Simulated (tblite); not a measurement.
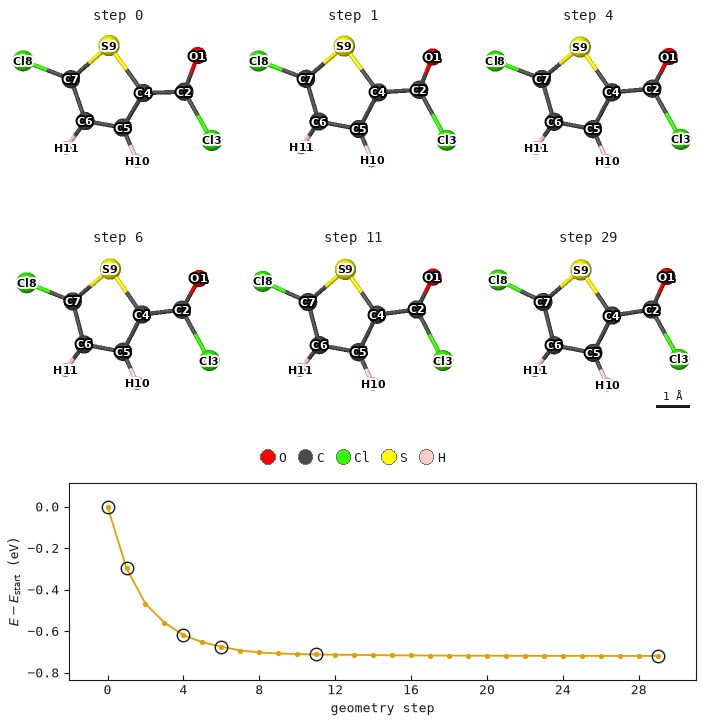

Frames of a relaxation of C5H2Cl2OS, marked on the history of the run. A ball-and-stick model, seen at a tilt.

All numbers below come from GFN2-xTB geometry optimisation, gas phase (tblite). 

**What happens along the run?**

The largest move after the best rigid fit is that of Cl8, 0.21 Å. Largest moves by element: Cl 0.21 Å, C 0.16 Å, S 0.10 Å, H 0.05 Å, O 0.04 Å. Among the contacts that change: C4–S9 1.859 → 1.742 Å, C7–Cl8 1.762 → 1.701 Å, C5–C6 1.337 → 1.398 Å, O1–C2 1.245 → 1.190 Å. Among the angles between lasting bonds that change: O1–C2–C4 117.8° → 128.2°, C2–C4–S9 125.9° → 118.0°, C5–C4–S9 105.2° → 111.5°. After 29 geometry steps the energy has fallen by 0.720 eV. From step 0 to 1: C6 moves most (0.06 Å), energy −0.297 eV. From step 1 to 4: C2 moves most (0.07 Å), energy −0.322 eV. From step 4 to 6: Cl3 moves most (0.05 Å), energy −0.056 eV. From step 6 to 11: O and Cl atoms move most (0.06 Å), energy −0.038 eV. From step 11 to 29: Cl3 moves most (0.06 Å), energy −0.007 eV.
